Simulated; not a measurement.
# Cs3Mg: structure types compared, part 2 of 3

Aim: relax 2 candidate structures of Cs3Mg by the same steps and rank them by energy.

DFT PBE, scalar-relativistic, plane waves, PAW. Earlier steps stand in the parts before.

**4. The relaxation (candidate A)**

File input.yaml:

```yaml
crystal:
  lattice:
    - [6.7717210367, 0.0, 0.0]
    - [0.0, 6.7717210367, 0.0]
    - [0.0, 0.0, 6.7717210367]
  atoms:
    - { symbol: Cs, position: [0.0, 0.5, 0.5] }
    - { symbol: Cs, position: [0.5, 0.0, 0.5] }
    - { symbol: Cs, position: [0.5, 0.5, 0.0] }
    - { symbol: Mg, position: [0.0, 0.0, 0.0] }
basis:
  ecutwfc: 420
kpoints:
  mp_grid: { grid: [8, 8, 8] }
hamiltonian:
  xc: pbe
scf:
  occupations: { method: gaussian, width: 0.1 }
output:
  forces: true
  stress: true
  eigenvalues: true
relax:
  adjacent_minimum: "off"
  f_tol: 0.01
  max_steps: 80
  cell: { stress_tol: 0.05 }
```

On the command line:

```
> dft run input.yaml --threads 1 --pin off --max-ram 2560MiB --backend cpu --events-out ev --progress --plain --runs-dir out
```

Log, shortened:

```text
Warning: RAYON_NUM_THREADS=1 ignored (pool sized by the plan → 1); use --threads N
[...]
Pseudopotentials: kind: paw
Pseudopotential: Cs, paw, valence charge 9, recommended cutoff 420 eV (normal), Cs.paw
Pseudopotential: Mg, paw, valence charge 10, recommended cutoff 420 eV (normal), Mg.paw
Functional definition: PBE
[...]
Crystal: 4 atoms, lattice volume = 310.525 Å³
[...]
--- Relaxed structure (1 steps of the walk, 1 accepted, 1 SCFs on fresh bases) ---
  F+E_penalty+E_count = -18935.36295227 eV   max|allowed force component| = 9.505e-30 eV/Å   (the final SCF, on the basis selected at the relaxed cell)
  cell:  # Å, volume = 310.5254 Å³
    - [6.7717210367, 0.0, 0.0]
    - [0.0, 6.7717210367, 0.0]
    - [0.0, 0.0, 6.7717210367]
  atoms:
    - { symbol: Cs, position: [0.0, 0.5, 0.5] }
    - { symbol: Cs, position: [0.5, 0.0, 0.5] }
    - { symbol: Cs, position: [0.5, 0.5, 0.0] }
    - { symbol: Mg, position: [0.0, 0.0, 0.0] }
```

Wall time 33 s (1 thread of Intel Xeon Platinum 8488C (Sapphire Rapids), shared host); peak memory 0.61 GiB.

Step by step:

| step | E - E(step 1) (eV/cell) | largest force component (eV/Å) | pressure (GPa) | volume (Å³) |
| --- | --- | --- | --- | --- |
| 1 | 0.0000 | 0.0000 | 0.04 | 310.53 |
| 2 | 0.0000 | 0.0000 | 0.04 | 310.53 |

Step 1 is the start. Step 2 repeats the geometry before it on a plane-wave basis chosen anew for that cell, so its energy need not be comparable with the rows above.

|  | before | after | change |
| --- | --- | --- | --- |
| a (Å) | 6.772 | 6.772 | 0.0 % |
| b (Å) | 6.772 | 6.772 | 0.0 % |
| c (Å) | 6.772 | 6.772 | 0.0 % |
| volume (Å³/atom) | 77.63 | 77.63 | 0.0 % |
| shortest distance (Å) | 4.788 | 4.788 | 0.0 % |
| space group (0.01 Å) | Pm-3m | Pm-3m | same |

The run keeps the 48 symmetry operations of the start, so it could not have lowered the symmetry.

**5. Changed: mp_grid.shift [0.5, 0.5, 0.5]**

input.yaml: that of step 4 with these lines changed.

```diff
@@ -13,3 +13,3 @@
 kpoints:
-  mp_grid: { grid: [8, 8, 8] }
+  mp_grid: { grid: [8, 8, 8], shift: [0.5, 0.5, 0.5] }
 hamiltonian:
@@ -20,8 +20,3 @@
   forces: true
+  eigenvalues: true
   stress: true
-  eigenvalues: true
-relax:
-  adjacent_minimum: "off"
-  f_tol: 0.01
-  max_steps: 80
-  cell: { stress_tol: 0.05 }
```

On the command line:

```
> dft run input.yaml --threads 1 --pin off --max-ram 2560MiB --backend cpu --events-out ev --progress --plain --runs-dir out
```

Log, shortened:

```text
Warning: RAYON_NUM_THREADS=1 ignored (pool sized by the plan → 1); use --threads N
[...]
[... 4 set-up lines as earlier in the session ...]
[...]
Crystal: 4 atoms, lattice volume = 310.525 Å³
[...]
  atom   1  Cs     0.00000000    -0.00000000    -0.00000000
  atom   2  Cs     0.00000000    -0.00000000     0.00000000
  atom   3  Cs     0.00000000    -0.00000000    -0.00000000
  atom   4  Mg    -0.00000000     0.00000000    -0.00000000
[...]
--- Stress (GPa, compression-positive) ---
        0.035192       0.000000       0.000000
        0.000000       0.035192       0.000000
        0.000000       0.000000       0.035192
  P = ⅓ Tr σ = 0.0352 GPa (0.352 kbar)
--- Band table (eV; the first three rows and the last of 20) ---
[... band rows left out ...]
[...]
```

Wall time 7.8 s (1 thread of Intel Xeon Platinum 8488C (Sapphire Rapids), shared host); peak memory 0.54 GiB.

| run | ending | energy change | pressure (GPa) | gap (eV) | force (eV/Å) | cycles | time |
| --- | --- | --- | --- | --- | --- | --- | --- |
| step 4 | converged | 0 | 0.0 | 0.00 | 0.00 | - | 33 s |
| variant | converged | -0.6 meV/atom | 0.0 | 0.00 | 0.00 | 8 | 7.8 s |

Changing the k-point mesh moves the energy by -0.6 meV/atom. The energy is not variational in the mesh, so the sign tells nothing.

**6. Candidate B: Cu3Pd type (P4/mmm, No. 123)**

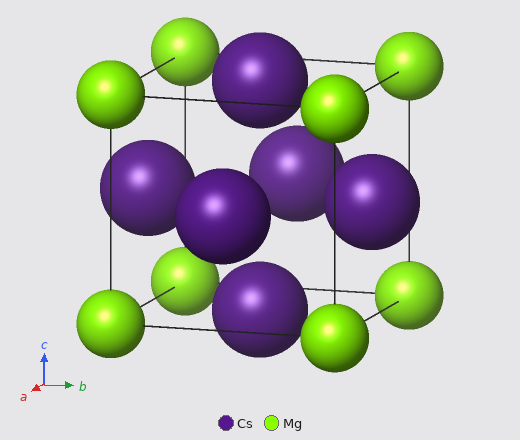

The start of candidate B, seen slightly off an axis (caesium purple, magnesium green); 1×1×1 cells, with atoms on the faces drawn twice.

```xyz
4
Lattice="5.3103 0.0000 0.0000 0.0000 5.3103 0.0000 0.0000 0.0000 5.2557" Properties=species:S:1:pos:R:3 pbc="T T T"
Cs    0.0000    2.6551    2.6278
Cs    2.6551    0.0000    2.6278
Cs    2.6551    2.6551    0.0000
Mg    0.0000    0.0000    0.0000
```

**7. Quick check of gap, pressure and forces (candidate B)**

File input.yaml:

```yaml
crystal:
  lattice:
    - [5.3102651906, 0.0, 0.0]
    - [0.0, 5.3102651906, 0.0]
    - [0.0, 0.0, 5.2556830762]
  atoms:
    - { symbol: Cs, position: [0.0, 0.5, 0.5] }
    - { symbol: Cs, position: [0.5, 0.0, 0.5] }
    - { symbol: Cs, position: [0.5, 0.5, 0.0] }
    - { symbol: Mg, position: [0.0, 0.0, 0.0] }
basis:
  ecutwfc: 420
kpoints:
  mp_grid: { grid: [4, 4, 4] }
hamiltonian:
  xc: pbe
scf:
  occupations: { method: gaussian, width: 0.1 }
  lower_state_search: "off"
output:
  forces: true
  stress: true
  eigenvalues: true
```

On the command line:

```
> dft run input.yaml --threads 1 --pin off --max-ram 2560MiB --backend cpu --events-out ev --progress --plain --runs-dir out
```

Log, shortened:

```text
[...]
SCF converged after 7 iterations
Free energy (F): -18933.029470 eV
[...]
E sigma→0 (E₀):  -18933.013027 eV
Entropy (-TS):   -0.032885 eV (-8.221 meV/atom)
Fermi energy:    8.749210 eV
[...]
--- Forces (eV/Å), atoms counted from 1 ---
  atom   1  Cs     0.00000000     0.00000000     0.00000000
  atom   2  Cs    -0.00000000     0.00000000     0.00000000
  atom   3  Cs     0.00000000     0.00000000     0.00000000
  atom   4  Mg     0.00000000     0.00000000     0.00000000
[...]
--- Stress (GPa, compression-positive) ---
        7.589712       0.000000       0.000000
        0.000000       7.589712       0.000000
        0.000000       0.000000       7.544737
  P = ⅓ Tr σ = 7.5747 GPa (75.747 kbar)
--- Band table (eV; the first three rows and the last of 18) ---
[... band rows left out ...]
[...]
```

Run time: 3.3 s. Hardware: 1 thread of Intel Xeon Platinum 8488C (Sapphire Rapids), shared host; peak memory 0.41 GiB.

The probe gives pressure 7.6 GPa, largest force 0.00 eV/Å, gap on this mesh none (metal). With stress or forces this large, a rough relaxation on a coarse mesh goes ahead of the careful one.

(Part 2 of 3 ends here.)
